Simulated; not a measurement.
# Offsets and T(E) for LiH/LiF, part 3 of 6

Is the second crystal in LiH/LiF a barrier for electrons, for holes, or both? The lead is LiH rock salt(001) and the layer set into it LiF rock salt(001), on a common net of side 2.878 Å (+1.5 % and +0.0 % against typed lattice constants near PBE's). Layer spacings come from each crystal relaxed along the normal on that net, and the joins take the mean spacing. The first steps treat the bulk crystals alone. r2SCAN has lattice constants of its own, so the true strain differs.

r2SCAN DFT, plane waves, PAW files (the session's first sound run).

So far. Step 3 (Band edges, strain 0, crystal LiF rock salt(001)): The searched edges give 10.0 eV, as on the mesh. Step 5 (The bulk crystal and its band edges, strain 0.015 …): The searched edges give 3.44 eV, as on the mesh.

The structure was built from a prototype and need not be the compound's stable phase.

### Step 6. T(E) of the stack, stack LiH 9 / LiF 2, barrier thickness 3.95 Å

This step: r2SCAN DFT, plane waves, PAW files; ballistic transmission by layer matching, the first crystal as both leads.

System of this step: LiH (9) / LiF (2). The cell holds 22 atoms: 9 H, 11 Li and 2 F. Cell: a = 2.878 Å, b = 2.878 Å, c = 21.969 Å, α = 86.2°, β = 86.2°, γ = 90.0°. Regions: 0: LiH, 18 atoms (9 H and 9 Li); 1: LiF, 4 atoms (2 F and 2 Li). The structure's axis is c.

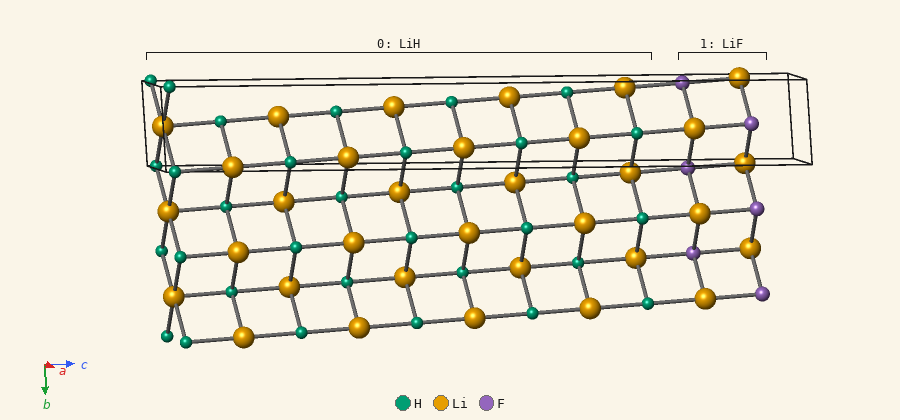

The cell of this step (hydrogen teal, lithium orange, fluorine purple). 1×3×1 cells are drawn. Some periodic images of atoms are drawn too.

The layer is set into the first crystal, whose middle serves as both leads. T(E) is solved over a window about the lead's gap, at the wavevectors (0, 0) and (0.5, 0.5).

File input.yaml:

```yaml
crystal:
  lattice:
    - [2.878, 0.0, 0.0]
    - [0.0, 2.878, 0.0]
    - [1.439, 1.439, 21.8748748061]
  atoms:
    - { symbol: H, position: [0.0, 0.0, 0.0] }
    - { symbol: Li, position: [0.5, 0.5, 0.0] }
    - { symbol: H, position: [0.4544484278, 0.4544484278, 0.0911031444] }
    - { symbol: Li, position: [-0.0455515722, -0.0455515722, 0.0911031444] }
    - { symbol: H, position: [-0.0911031444, -0.0911031444, 0.1822062889] }
    - { symbol: Li, position: [0.4088968556, 0.4088968556, 0.1822062889] }
    - { symbol: H, position: [0.3633452834, 0.3633452834, 0.2733094333] }
    - { symbol: Li, position: [-0.1366547166, -0.1366547166, 0.2733094333] }
    - { symbol: H, position: [-0.1822062889, -0.1822062889, 0.3644125777] }
    - { symbol: Li, position: [0.3177937111, 0.3177937111, 0.3644125777] }
    - { symbol: H, position: [0.2722421389, 0.2722421389, 0.4555157222] }
    - { symbol: Li, position: [-0.2277578611, -0.2277578611, 0.4555157222] }
    - { symbol: H, position: [-0.2733094333, -0.2733094333, 0.5466188666] }
    - { symbol: Li, position: [0.2266905667, 0.2266905667, 0.5466188666] }
    - { symbol: H, position: [0.1811389945, 0.1811389945, 0.637722011] }
    - { symbol: Li, position: [-0.3188610055, -0.3188610055, 0.637722011] }
    - { symbol: H, position: [-0.3644125777, -0.3644125777, 0.7288251554] }
    - { symbol: Li, position: [0.1355874223, 0.1355874223, 0.7288251554] }
    - { symbol: F, position: [0.0903026737, 0.0903026737, 0.8193946527] }
    - { symbol: Li, position: [-0.4096973263, -0.4096973263, 0.8193946527] }
    - { symbol: F, position: [-0.4547152514, -0.4547152514, 0.9094305028] }
    - { symbol: Li, position: [0.0452847486, 0.0452847486, 0.9094305028] }
kpoints:
  mp_grid: { grid: [8, 8, 1] }
scf:
  occupations: { method: fixed }
  max_iter: 120
hamiltonian:
  xc: r2scan
output:
  eigenvalues: true
  transmission:
    leads: [[8, 10]]
    kpoints: [[0.0, 0.0], [0.5, 0.5]]
    e_range: [-1.5, 5.4]
    de: 0.09
  write_potential: true
  write_density: true
  volumetric_format: npy
```

Run with:

```sh
> dft run input.yaml --threads 4 --pin off --max-ram 10240MiB --backend cpu --events-out ev --progress --plain --runs-dir out
```

Numbers of over 12 decimals in the logs are rounded to 6 here.

The log of the run:

```text
Warning: crystal.symmetry: narrowed to the stabiliser of the k-point mesh — unitary ops 16 → 4; excluded 12 operations that carry a point of the 8×8×1 mesh (shift [0, 0, 0]) off the mesh (the run samples exactly the mesh kpoints.mp_grid names, as under crystal.symmetry.detect: false, and its converged state has the mesh's symmetry, not the crystal's; ε∞, the Born charges and the force constants of a linear response (`dielectric:` by the response, `phonons.method: dfpt`) are averaged over those of the crystal's operations that the state keeps within a tolerance, where `mesh_tensors`, `unaveraged_element` or `gamma_mean_max_change_ev_ang2` stands beside them; [rest of the remark cut]
[...]
Crystal: 22 atoms, lattice volume = 181.187 Å³
Basis set: ecut = 500 eV, 4627 PW (Γ), exchange–correlation on 96×96×648 points (64 copies of the dense FFT grid, shifted against one another)
Bands: 50, of which v1, the nominal top of the filled ones, is band 28 counted from 1 (27 counted from 0)
Symmetry: 4 space group operations
k-points: 21 of 64
[...]
SCF iter   1: F=—  HF=-4034.269075 eV  |F-HF|=—  |Δ(HF+E_count)|=         —  Δρ=4.79e-3  dr2=4.26e-2  dr2_τ=8.33e-2  ethr=1.77e-3  ⟨swp⟩=4.6  Hψ=3793  notcnv=0  defer=389
[...]
SCF iter   7: F=-4034.687621 eV  HF=-4034.687621 eV  |F-HF|=1.15e-8  |Δ(HF+E_count)|=   3.89e-7  Δρ=3.31e-6  dr2=2.16e-8  dr2_τ=1.97e-10  ethr=1.79e-10  ⟨swp⟩=15.4  Hψ=7107  notcnv=0
SCF 1 converged in 7 iterations: F = -4034.687621 eV  dr2 = 2.16e-8
[...]
transmission: 11 of 60 steps passed
transmission: 19 of 60 steps passed
[...]
transmission: 60 of 60 steps passed
SCF converged after 7 iterations
Free energy (F): -4034.687621 eV
[...]
Internal energy: -4034.687621 eV  (E = F + TS)
E sigma→0 (E₀):  -4034.687621 eV
Fermi energy:    0.973776 eV
[...]
--- Band table (eV; the first three rows and the last of 21) ---
  k-point 0: bands = [... 24 lower, -1.7260, -0.9366, 0.0256, 0.7934, 5.2475, 6.0615, 7.6575, 8.4405, ... 18 higher]
  k-point 1: bands = [... 24 lower, -1.6360, -0.8384, 0.0336, 0.7495, 5.5029, 6.2821, 7.6498, 8.4054, ... 18 higher]
  k-point 2: bands = [... 24 lower, -1.4032, -0.6922, -0.0617, 0.4468, 6.2493, 6.7614, 7.3421, 7.7470, ... 18 higher]
  k-point 20: bands = [... 24 lower, 0.9217, 0.9249, 0.9731, 0.9738, 4.6972, 4.6981, 4.9934, 4.9965, ... 18 higher]
--- Transmission ---
  basis      : 89 plane waves across, 30 finite elements along
  points     : 2, as listed
  energies   : 77 from -1.500000 to 5.340000 eV about the Fermi level, 0.090000 eV apart; the leads are filled to 1.861735 eV, and channels, transmission and decay are at 1.830000 eV
  crystal 0  : H1Li1, at the sites [8, 10], period 1.9929 Å, over 17.94 Å; its Hamiltonian steps by up to 1.2 meV
    offset         : up to 0.0000 Å between an atom of the period and one for which it stands
    channels       : 0.000000e0 a spin
    conductance    : none, the energies end too early or step too widely for 300 K: set another output.transmission.e_range or a lower de, or, where they end at an eighth of basis.ecutwfc, a higher one
    slowest decay  : 0.1916 /Å at (0.0000, 0.0000)
  junction   : crystal 0 to crystal 0, 8.27 to 28.15 Å
    transmission   : 0.000000e0 a spin
[...]
```

Wall time 9.5 s (4 threads of Intel Xeon Platinum 8259CL at 2.50GHz (Skylake/Cascade Lake), shared host); peak memory 1 GiB.

A gap read on the k-mesh alone can miss the band edges.

This step gave:

- free energy: -4034.6876 eV
- Fermi energy: 0.9738 eV
- gap on the k-mesh: 3.723 eV
- potential step in the lower lead: 1.2 meV
- slowest decay in the lead, at its filling level: 0.1916 Å⁻¹

One spin. The transmission, mean over the listed wavevectors by energy, zero at the highest filled level on the SCF mesh:

| energy (eV) | transmission, mean over the listed wavevectors |
| --- | --- |
| -1.500 | 0.00446 |
| -0.960 | 0.00288 |
| -0.510 | 0.00180 |
| 0.030 | 4.4e-4 |
| 0.480 | 0 |
| 1.020 | 0 |
| 1.470 | 0 |
| 2.010 | 0 |
| 2.460 | 0 |
| 3.000 | 0 |
| 3.540 | 0 |
| 3.990 | 0.00276 |
| 4.530 | 0.0160 |
| 4.980 | 0.0261 |

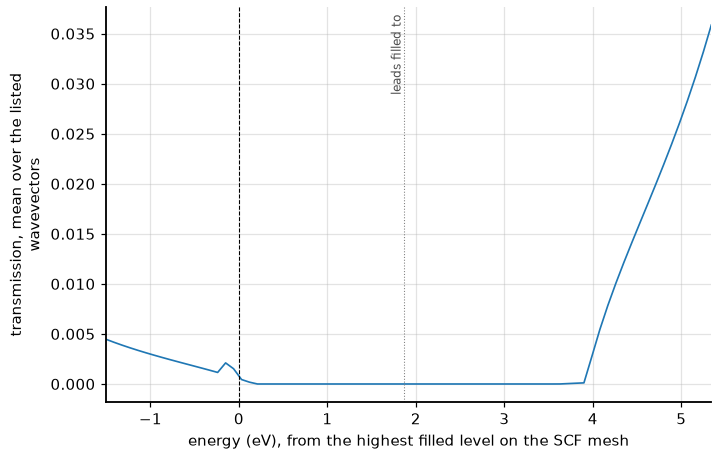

Transmission, mean over the listed wavevectors, plotted against energy.

Lower lead, k parallel (0, 0); values up to 1.5 1/Å, a degenerate pair printed once or twice; energies at which all values exceed this have no row. Table of Im kz of the slowest decaying states by energy, zero at the highest filled level on the SCF mesh:

| energy (eV) | decay 1 (Å⁻¹) | decay 2 (Å⁻¹) | decay 3 (Å⁻¹) |
| --- | --- | --- | --- |
| 0.030 | - | - | - |
| 0.480 | 0.111 | - | - |
| 1.020 | 0.166 | - | - |
| 1.470 | 0.186 | - | - |
| 2.010 | 0.192 | - | - |
| 2.460 | 0.184 | - | - |
| 3.000 | 0.159 | 1.47 | - |
| 3.540 | 0.109 | 1.43 | 1.43 |
| 3.990 | 1.38 | - | - |
| 4.530 | 1.33 | - | - |
| 4.980 | 1.29 | - | - |

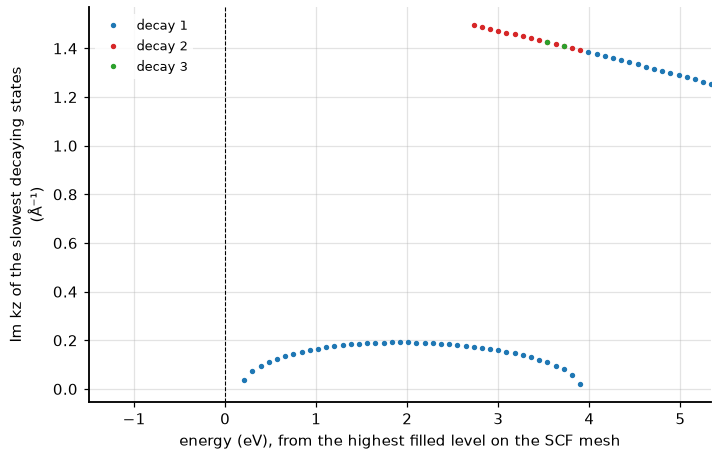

Im kz of the slowest decaying states, plotted against energy.

Lower lead, k parallel (0, 0). The Re kz of states that move upwards, channel 1 by energy, zero at the highest filled level on the SCF mesh:

| energy (eV) | Re kz of states that move upwards, channel 1 (Å⁻¹) |
| --- | --- |
| -1.500 | 1.21 |
| -0.960 | 1.30 |
| -0.510 | 1.38 |
| 0.030 | 1.49 |
| 0.480 | - |
| 1.020 | - |
| 1.470 | - |
| 2.010 | - |
| 2.460 | - |
| 3.000 | - |
| 3.540 | - |
| 3.990 | -1.52 |
| 4.530 | -1.42 |
| 4.980 | -1.36 |

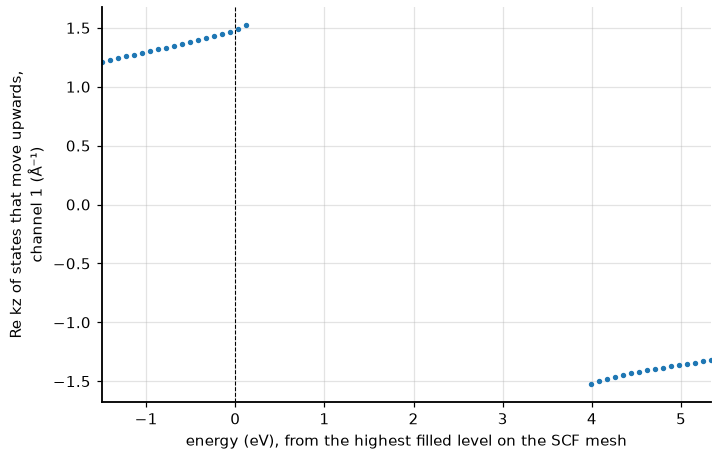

Re kz of states that move upwards, channel 1, plotted against energy.

Lower lead, k parallel (0.5, 0.5); values up to 1.5 1/Å, a degenerate pair printed once or twice; energies at which all values exceed this have no row. Table of Im kz of the slowest decaying states by energy, zero at the highest filled level on the SCF mesh:

| energy (eV) | decay 1 (Å⁻¹) | decay 2 (Å⁻¹) | decay 3 (Å⁻¹) |
| --- | --- | --- | --- |
| -1.500 | 0.877 | 1.14 | - |
| -0.960 | 0.731 | 1.08 | - |
| -0.510 | 0.523 | 1.03 | 1.03 |
| 0.030 | 0.119 | 0.119 | 0.959 |
| 0.480 | 0.559 | 0.897 | - |
| 1.020 | 0.700 | 0.700 | 0.816 |
| 1.470 | 0.743 | 0.763 | - |
| 2.010 | 0.643 | 0.810 | - |
| 2.460 | 0.546 | 0.835 | - |
| 3.000 | 0.400 | 0.853 | - |
| 3.540 | 0.146 | 0.863 | - |
| 3.990 | 0.866 | - | - |
| 4.530 | 0.865 | - | - |
| 4.980 | 0.860 | - | - |

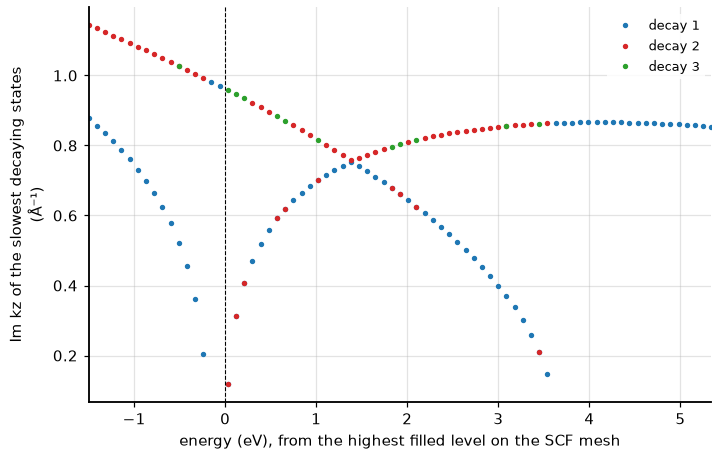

Im kz of the slowest decaying states, plotted against energy.

At the listed wavevectors the lead's channels close after +0.12 eV and open again at +3.63 eV (grid energies). Its valence band reaches above the zero since the cell's top filled level lies under the lead's edge, as confinement in a finite cell can make it. At +3.83 eV, 0.2 eV over the upper of these grid energies, the mean transmission is 8.5e-5, and at -0.08 eV it is 0.0017. In the worse lead the potential repeats within 1.2 meV, which the program lets pass.

(Continued in part 4 of 6.)

[Logs are printed without paths, hosts, clocks, repeated set-up lines and the standing remarks that a program may print on its own settings, such as how far it seeks lower states.]

[Hosts, paths, dates, database ids (printed as entryN), source tags and the programs' standing remarks are cut or masked in the printed files.]
